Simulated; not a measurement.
```xyz
15

C     0.1586    1.6001    1.6773
C     0.1831    1.5355    0.3388
C    -0.4735   -1.0074   -1.4056
C    -0.5679   -2.2562   -0.8970
O     1.4173   -1.0829    0.5406
Si    0.8491    0.0498   -0.5682
Si    0.6583   -2.5822    0.4966
H     0.5406    0.7772    2.2912
H    -0.2348    2.4706    2.2144
H    -0.2010    2.3891   -0.2365
H     1.9237    0.4616   -1.5160
H    -1.1289   -0.6792   -2.2229
H    -1.3019   -2.9749   -1.2840
H     0.0079   -2.8875    1.8025
H     1.6323   -3.6673    0.1899
```

Geometry: B3LYP-D3(BJ)/def2-SVP.

Computed with an electronic-structure code, isolated molecule in a Gaussian basis; Kohn-Sham density functional theory, functional PBE0.

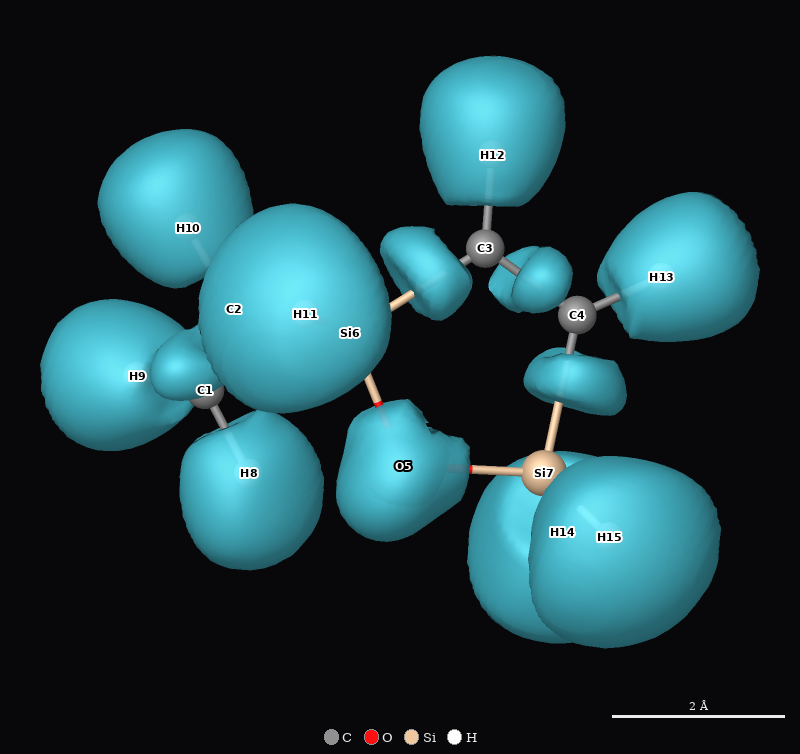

C4H8OSi2. Isosurface of the ELF at 0.8 (cyan), seen at a tilt. Core shells and regions of very low density are left out.

What do the ELF domains correspond to?

Answer. The surface consists of two regions between bonded C–C atoms (shared pairs), three regions between bonded C–Si atoms (shared pairs), eight regions around hydrogen nuclei and one region wrapped around O (its lone pairs, merged into a ring or cap).

Values along some short contacts:
C–C (1.34 Å): the ELF peaks at about 0.95 between the atoms (a short, multiple covalent bond). Si–O (1.68 Å): the ELF peaks at about 0.85 between the atoms; a shared but strongly polarised pair.

The run behind this (15 atoms in its input) took 6.6 s on 4 threads of Arm Neoverse V1. The command was `dft run input.yaml --threads 4 --pin off --max-ram 7830MiB --events-out events.jsonl --progress --plain --runs-dir runs`. The host was shared, and the program was a development build.
